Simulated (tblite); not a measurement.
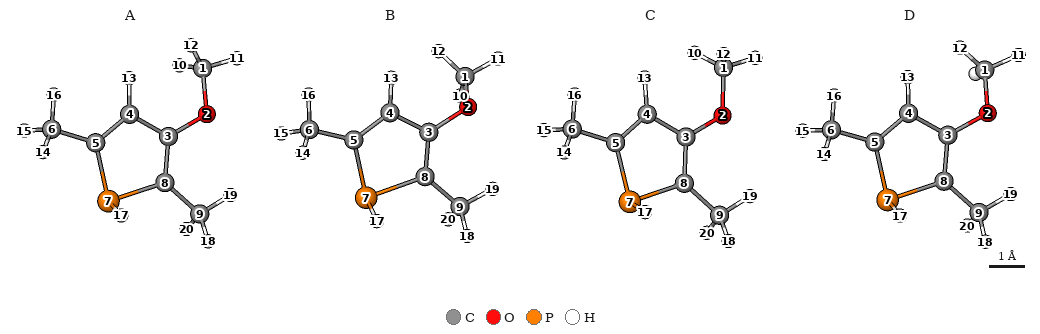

4 geometries from one relaxation of C₇H₁₁OP, in shuffled order. A ball-and-stick model, seen at a tilt.

Theory: tblite 0.8.0, GFN2-xTB geometry optimisation, gas phase. 

Q: Order the frames from highest to lowest energy.

A: B, D, A, C. They are steps 0, 48, 75, 123, at +24.4 kJ/mol, +7.77 kJ/mol, +4.49 kJ/mol relative to the last. H10 moves most after the best rigid fit: 1.59 Å. Largest moves by element: H 1.59 Å, O 0.91 Å, C 0.48 Å, P 0.32 Å. Among the contacts that change: C5–P7 1.886 → 1.822 Å, P7–C8 1.874 → 1.813 Å, P7–H17 1.421 → 1.400 Å, C3–C4 1.429 → 1.447 Å. Bond angles that change, for instance: C1–O2–C3 110.8° → 118.1°, O2–C3–C4 119.5° → 125.1°, O2–C3–C8 124.1° → 120.6°. Groups turn about O2–C3 by about 80°, C5–C6 by about 20°. The energy falls by 24.4 kJ/mol in 123 geometry steps. Cost: 1.1 s on 1 thread of Arm Neoverse V1 (shared host).
